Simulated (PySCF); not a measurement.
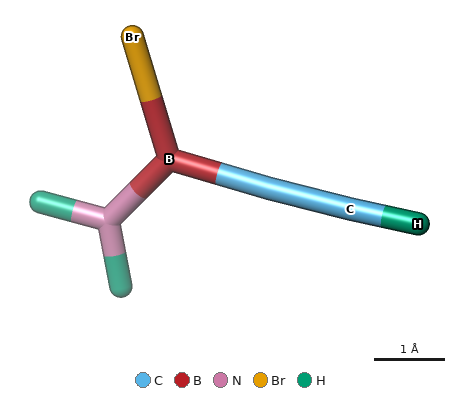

Starting structure of C2H3BBrN. Style: stick. Shown at a tilt.

The start comes from GFN2-xTB. Its atoms were then displaced at random by about 0.01 Å.

Method: PBE0-D3(BJ)/def2-SVP geometry optimisation, gas phase in PySCF.

```xyz
8

C     2.2018    0.3672    0.1097
C     0.9791    0.3187   -0.0002
B    -0.5416    0.3095   -0.1608
N    -1.2447   -0.8143    0.1086
Br   -1.4239    1.8840   -0.7368
H     3.2234    0.4473    0.1982
H    -0.8741   -1.6913    0.4192
H    -2.2648   -0.8403    0.0096
```

### What does the optimiser find from here?

The atom that moves furthest after the best rigid fit is H6 (0.056 Å). Largest moves by element: H 0.056 Å, Br 0.040 Å, N 0.037 Å, C 0.029 Å, B 0.009 Å. Some distances before and after: C1–H6 1.029 → 1.076 Å, B3–Br5 1.895 → 1.936 Å, B3–N4 1.353 → 1.388 Å, N4–H8 1.025 → 1.011 Å. Bond angles that change, for instance: B3–N4–H7 126.6° → 122.0°, H7–N4–H8 112.1° → 115.1°, C2–B3–N4 120.1° → 122.3°. After 6 geometry steps the energy has fallen by 12.4 kJ/mol.

The structure at the end:

```xyz
8

C     2.1985    0.3779    0.1086
C     0.9881    0.3442   -0.0101
B    -0.5321    0.3104   -0.1608
N    -1.2790   -0.8285    0.1090
Br   -1.4531    1.9096   -0.7474
H     3.2683    0.4170    0.2123
H    -0.8501   -1.6902    0.4211
H    -2.2855   -0.8597    0.0148
```

The end point in the same view:

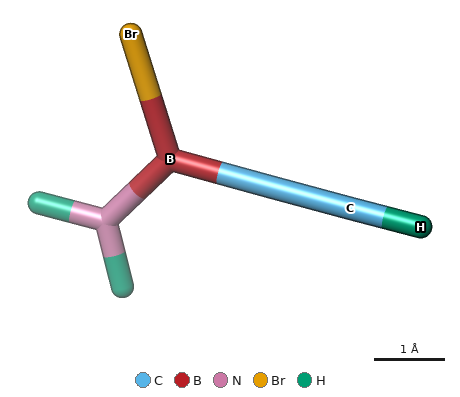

Timing: the PBE0-D3(BJ)/def2-SVP geometry optimisation behind this (8 atoms in its input) took 29 s of wall time on one thread of Arm Neoverse V1, with a peak memory of 0.41 GiB. The host was shared with other jobs.
